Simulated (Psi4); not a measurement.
AlCl: geometry relaxation (part 1 of 3)

The run: geometry relaxation of AlCl (aluminium monochloride), SMILES [Al][Cl]. Method and program: B3LYP/6-31+G*, RKS, dispersion D4 (Psi4 1.11).

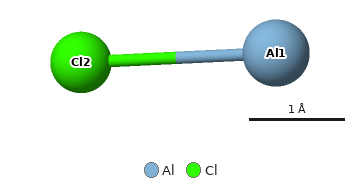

The starting structure (ball-and-stick view, seen at an oblique angle; atoms are numbered from 1 in the order of the input). Sticks mark near contacts.

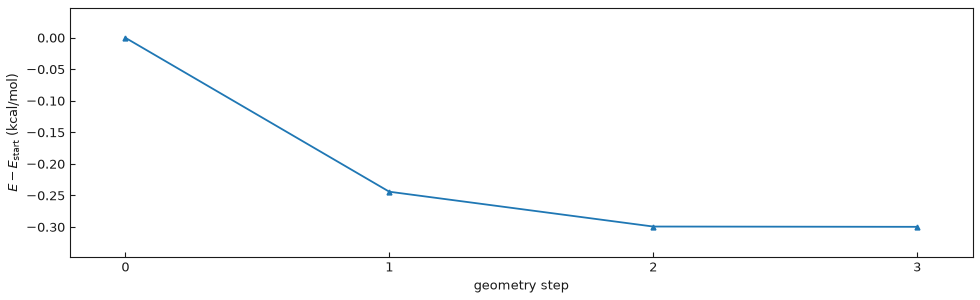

Progress of the relaxation, step by step (steps are counted from 0).

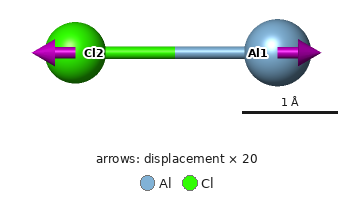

The starting structure with the displacements as pink arrows, magnified 20 times (ball-and-stick view, seen on its broad side). The two geometries are laid on each other by the best rigid fit. The largest moves after the best rigid fit, 0.023 Å, are those of Al1 and Cl2. By element the largest moves are Cl 0.023 Å, Al 0.023 Å. Among the contacts that change: Al1–Cl2 2.130 → 2.176 Å. The energy falls by 0.30 kcal/mol in 3 geometry steps. The largest force component goes from 0.58 to 0.0033 eV/Å. (Atoms are counted from 1 in the order of the input.)

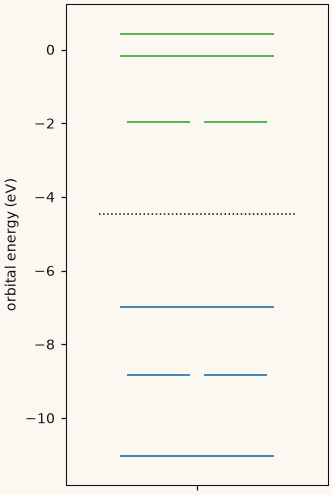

Orbital energies near the frontier; the dotted line parts filled from empty levels, and levels within 0.02 eV of each other stand side by side. Highest filled −6.98 eV, lowest empty −1.96 eV, 5.02 eV apart.

The input that produced these results follows, with the program's output.

### Input (job.in)
```
memory 1.6 GB

molecule m {
  0 1
  Al
  Cl 1 2.130113
  units angstrom
}

set {
  basis        6-31+G*
  geom_maxiter 60
}

e, wfn = optimize("b3lyp-d4", return_wfn=True)
```

Run as:
```bash
psi4 -n 1 job.in job.out
```

### Log
```
Psi4 1.11 release

gradient() will perform analytic gradient computation.

   => Loading Basis Set <=

    Name: 6-31+G*
    Role: ORBITAL
    Keyword: BASIS

   => B3LYP-D4(BJ,EEQ)ATM: Empirical Dispersion <=

        a1 =       0.408680
        a2 =       4.538071
       alp =      16.000000
        s6 =       1.000000
        s8 =       2.029294
        s9 =       1.000000
        ga =       3.000000
        gc =       2.000000
        wf =       6.000000

         ---------------------------------------------------------
                                   SCF
                              RKS Reference
                        1 Threads,   1525 MiB Core
         ---------------------------------------------------------

  ==> Geometry <==

    Molecular point group: c2v
    Full point group: C_inf_v

    Geometry (in Angstrom), charge = 0, multiplicity = 1:

       Center              X                  Y                   Z               Mass
    ------------   -----------------  -----------------  -----------------  -----------------
         AL           0.000000000000     0.000000000000    -1.202375097812    26.981538530000
         CL           0.000000000000     0.000000000000     0.927737902188    34.968852682000

  Running in c2v symmetry.

  Rotational constants: A = ************  B =      0.24394  C =      0.24394 [cm^-1]
  Rotational constants: A = ************  B =   7313.20712  C =   7313.20712 [MHz]
  Nuclear repulsion =   54.902328448335837

  Charge       = 0
  Multiplicity = 1
  Electrons    = 30
  Nalpha       = 15
  Nbeta        = 15

  ==> Algorithm <==

  SCF Algorithm Type is DF.
  DIIS enabled.
  MOM disabled.
  Fractional occupation disabled.
  Guess Type is SAD.
  Energy threshold   = 1.00e-08
  Density threshold  = 1.00e-08
  Integral threshold = 1.00e-12

  ==> Primary Basis <==

  Basis Set: 6-31+G*
    Blend: 6-31+G*
    Number of shells: 20
    Number of basis functions: 46
    Number of Cartesian functions: 46
    Spherical Harmonics?: false
    Max angular momentum: 2

  ==> DFT Potential <==

   => LibXC <=

    Version 7.1.2

   => Composite Functional: B3LYP-D4BJEEQATM <=

    B3LYP-d4bjeeqatm Hyb-GGA Exchange-Correlation Functional

    Deriv               =              1
    GGA                 =           TRUE
    Meta                =          FALSE

    Exchange Hybrid     =           TRUE
    MP2 Hybrid          =          FALSE

   => Exchange Functionals <=

    0.0800   Slater exchange
    0.7200         Becke 88

   => Exact (HF) Exchange <=

    0.2000               HF

   => Correlation Functionals <=

    0.1900   Vosko, Wilk & Nusair (VWN5_RPA)
    0.8100   Lee, Yang & Parr

   => LibXC Density Thresholds  <==

    XC_HYB_GGA_XC_B3LYP:  1.00E-15

   => Molecular Quadrature <=

    Radial Scheme          =       TREUTLER
    Pruning Scheme         =           NONE
    Nuclear Scheme         =       TREUTLER

    Blocking Scheme        =         OCTREE
    BS radius alpha        =              1
    Pruning alpha          =              1
    Radial Points          =             75
    Spherical Points       =            302
    Total Points           =          44054
    Total Blocks           =            428
    Max Points             =            255
    Max Functions          =             45
    Weights Tolerance      =       1.00E-15

   => Loading Basis Set <=

    Name: (6-31+G* AUX)
    Role: JKFIT
    Keyword: DF_BASIS_SCF

  ==> Integral Setup <==

  DFHelper Memory: AOs need 0.006 GiB; user supplied 1.067 GiB.
  SCF_SUBTYPE=INCORE selected. In-core MEM_DF algorithm will be used.
  Using in-core AOs.

  ==> MemDFJK: Density-Fitted J/K Matrices <==

    J tasked:                   Yes
    K tasked:                   Yes
    wK tasked:                   No
    Memory [MiB]:              1092
    Algorithm:                 Core
    Schwarz Cutoff:           1E-12
    Mask sparsity (%):       0.4726
    Fitting Condition:        1E-10

   => Auxiliary Basis Set <=

  Basis Set: (6-31+G* AUX)
    Blend: HEAVY-AUG-CC-PVDZ-JKFIT
    Number of shells: 80
    Number of basis functions: 300
    Number of Cartesian functions: 300
    Spherical Harmonics?: false
    Max angular momentum: 3

  Cached 100.0% of DFT collocation blocks in 0.051 [GiB].

  Minimum eigenvalue in the overlap matrix is 4.7959065767E-03.
  Reciprocal condition number of the overlap matrix is 8.0106749632E-04.
    Using symmetric orthogonalization.

  ==> Pre-Iterations <==

  SCF Guess: Superposition of Atomic Densities via on-the-fly atomic UHF (no occupation information).

   -------------------------
    Irrep   Nso     Nmo
   -------------------------
     A1        24      24
     A2         2       2
     B1        10      10
     B2        10      10
   -------------------------
    Total      46      46
   -------------------------

  ==> Iterations <==

                           Total Energy        Delta E     RMS |[F,P]|

   @DF-RKS iter SAD:  -702.34357344868795   -7.02344e+02   0.00000e+00
   @DF-RKS iter   1:  -702.64565924274177   -3.02086e-01   9.79393e-03 ADIIS/DIIS
   @DF-RKS iter   2:  -702.62678113652225    1.88781e-02   1.16809e-02 ADIIS/DIIS
   @DF-RKS iter   3:  -702.69070631075499   -6.39252e-02   1.50740e-03 ADIIS/DIIS
   @DF-RKS iter   4:  -702.69199198743945   -1.28568e-03   2.55553e-04 ADIIS/DIIS
   @DF-RKS iter   5:  -702.69202038361959   -2.83962e-05   3.91968e-05 DIIS
   @DF-RKS iter   6:  -702.69202131476641   -9.31147e-07   1.10474e-06 DIIS
   @DF-RKS iter   7:  -702.69202131570898   -9.42578e-10   5.64385e-07 DIIS
   @DF-RKS iter   8:  -702.69202131588850   -1.79512e-10   2.41508e-08 DIIS
   @DF-RKS iter   9:  -702.69202131588861   -1.13687e-13   1.57717e-09 DIIS
  Energy and wave function converged.

  ==> Post-Iterations <==

   Electrons on quadrature grid:
      Ntotal   =   30.0000011081 ; deviation = 1.108e-06

    Orbital Energies [Eh]
    ---------------------

    Doubly Occupied:

       1A1  -101.527892     2A1   -56.091063     3A1    -9.446345
       4A1    -7.204963     1B2    -7.202924     1B1    -7.202924
       5A1    -4.170853     2B1    -2.724106     2B2    -2.724106
       6A1    -2.720822     7A1    -0.807078     8A1    -0.410271
       3B1    -0.331001     3B2    -0.331001     9A1    -0.253391

    Virtual:

       4B1    -0.069374     4B2    -0.069374    10A1    -0.004215
      11A1     0.016683     5B1     0.049707     5B2     0.049707
      12A1     0.080175    13A1     0.090149     6B2     0.102692
       6B1     0.102692    14A1     0.142757    15A1     0.278777
       7B1     0.291065     7B2     0.291065    16A1     0.295678
       8B1     0.434477     8B2     0.434477     1A2     0.448487
      17A1     0.448487    18A1     0.511880     9B2     0.647082
       9B1     0.647082    19A1     0.688757    20A1     0.719245
      21A1     0.876754     2A2     0.876764    10B1     0.954524
      10B2     0.954524    22A1     1.258827    23A1     2.064474
      24A1     4.304497

    Final Occupation by Irrep:
             A1    A2    B1    B2
    DOCC [     9,    0,    3,    3 ]
    NA   [     9,    0,    3,    3 ]
    NB   [     9,    0,    3,    3 ]

  @DF-RKS Final Energy:  -702.69202131588861

   => Energetics <=

    Nuclear Repulsion Energy =             54.9023284483358367
    One-Electron Energy =               -1082.0066733834978550
    Two-Electron Energy =                 362.1831411319628273
    DFT Exchange-Correlation Energy =     -37.7682206637607152
    Empirical Dispersion Energy =          -0.0025968489286269
    VV10 Nonlocal Energy =                  0.0000000000000000
    Total Energy =                       -702.6920213158886099

Computation Completed

Properties will be evaluated at   0.000000,   0.000000,   0.000000 [a0]

Properties computed using the SCF density matrix

 Multipole Moments:

 ------------------------------------------------------------------------------------
     Multipole            Electronic (a.u.)      Nuclear  (a.u.)        Total (a.u.)
 ------------------------------------------------------------------------------------

 L = 1.  Multiply by 2.5417464519 to convert [e a0] to [Debye]
 Dipole X            :          0.0000000            0.0000000            0.0000000
 Dipole Y            :          0.0000000            0.0000000            0.0000000
 Dipole Z            :         -0.9816155            0.2658241           -0.7157914
 Magnitude           :                                                    0.7157914

 ------------------------------------------------------------------------------------

	total time  =          3 seconds =       0.05 minutes

         ------------------------------------------------------------
                                   SCF GRAD
         ------------------------------------------------------------

  ==> Geometry <==

    Molecular point group: c2v
    Full point group: C_inf_v

    Geometry (in Angstrom), charge = 0, multiplicity = 1:

       Center              X                  Y                   Z               Mass
    ------------   -----------------  -----------------  -----------------  -----------------
         AL           0.000000000000     0.000000000000    -1.202375097812    26.981538530000
         CL           0.000000000000     0.000000000000     0.927737902188    34.968852682000

  Nuclear repulsion =   54.902328448335837

  ==> Basis Set <==

  Basis Set: 6-31+G*
    Blend: 6-31+G*
    Number of shells: 20
    Number of basis functions: 46
    Number of Cartesian functions: 46
    Spherical Harmonics?: false
    Max angular momentum: 2

  ==> DFJKGrad: Density-Fitted SCF Gradients <==

    Gradient:                    1
    J tasked:                  Yes
    K tasked:                  Yes
    wK tasked:                  No
    Integrals threads:           1
    Memory [MiB]:             1144
    Schwarz Cutoff:          1E-12
    Fitting Condition:       1E-10

   => Auxiliary Basis Set <=

  Basis Set: (6-31+G* AUX)
    Blend: HEAVY-AUG-CC-PVDZ-JKFIT
    Number of shells: 80
    Number of basis functions: 300
    Number of Cartesian functions: 300
    Spherical Harmonics?: false
    Max angular momentum: 3

   => Molecular Quadrature <=

    Radial Scheme          =       TREUTLER
    Pruning Scheme         =           NONE
    Nuclear Scheme         =       TREUTLER

    Blocking Scheme        =         OCTREE
    BS radius alpha        =              1
    Pruning alpha          =              1
    Radial Points          =             75
    Spherical Points       =            302
    Total Points           =          44054
    Total Blocks           =            428
    Max Points             =            255
    Max Functions          =             45
    Weights Tolerance      =       1.00E-15

  -Total Gradient:
     Atom            X                  Y                   Z
    ------   -----------------  -----------------  -----------------
       1       -0.000000000000     0.000000000000     0.011330021440
       2        0.000000000000    -0.000000000000    -0.011362841255

	total time  =          0 seconds =       0.00 minutes

    			-----------------------------------------

    			 OPTKING 3.0: for geometry optimizations

    			        with contributions from

    			-----------------------------------------

	                            ===> Fragment 1 <==

	 Z (Atomic Numbers)          Masses                          Geom
	      13.000000            26.981539          0.00000000  0.00000000 -2.27215963
	      17.000000            34.968853          0.00000000  0.00000000  1.75317055

	 - Coordinate -           - BOHR/RAD -       - ANG/DEG -
	 R(1,2)           =         4.025330           2.130113
```

Run time: the Psi4 run behind this (2 atoms in its input) took 7.2 s on one thread of Intel Xeon 6975P-C (Granite Rapids). The host was shared, so the time is rough.
